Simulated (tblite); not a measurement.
```xyz
5
charge 0, multiplicity 1
H     1.4595    0.1081    0.2366
O     0.7775   -0.5499    0.0174
C    -0.4145    0.0164   -0.0638
H    -1.1684   -0.7460   -0.3122
O    -0.6455    1.1742    0.1049
```

What structure does this define?

Formula CH2O2. The point group is Cs. All atoms lie on one plane. Coordination: 1 O bent; 1 C trigonal planar.

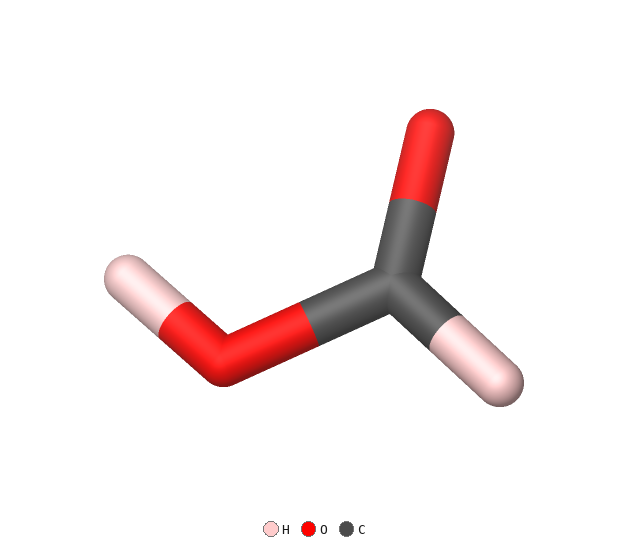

The picture comes from a calculation with tblite.
